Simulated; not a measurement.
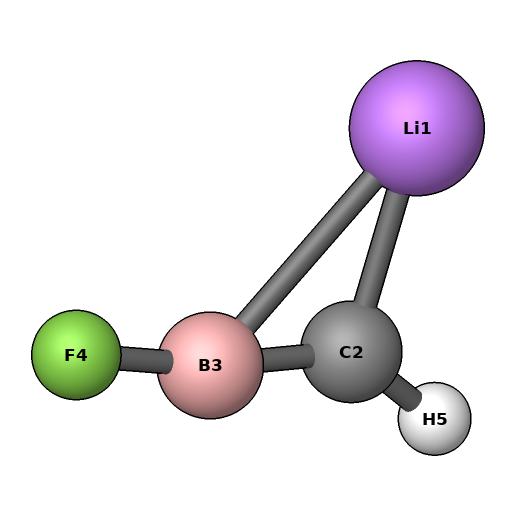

The questions are on Mulliken charges. The geometry was computed by an optimisation with PBE0-D4/def2-TZVP. No frequency run is at hand to confirm it as a minimum. Properties computed with RKS PBE0-D4/def2-TZVP.

> Which atom carries the highest charge (most positive or least negative)?

Li1 (0.72 e).

> And the lowest?

C2 (−0.62 e).

List the Mulliken charges.

```json
{"atom": "Li1", "value (e)": "0.72"}
{"atom": "C2", "value (e)": "−0.62"}
{"atom": "B3", "value (e)": "−0.01"}
{"atom": "F4", "value (e)": "−0.26"}
{"atom": "H5", "value (e)": "0.17"}
```

Mulliken values depend strongly on the basis set and can even reverse the polarity of a bond.

Run time: the PBE0-D4/def2-TZVP run behind this (5 atoms in its input) took 17 s (wall time) on 2 threads of Arm Neoverse V1. The host was shared, and the program was a development build.
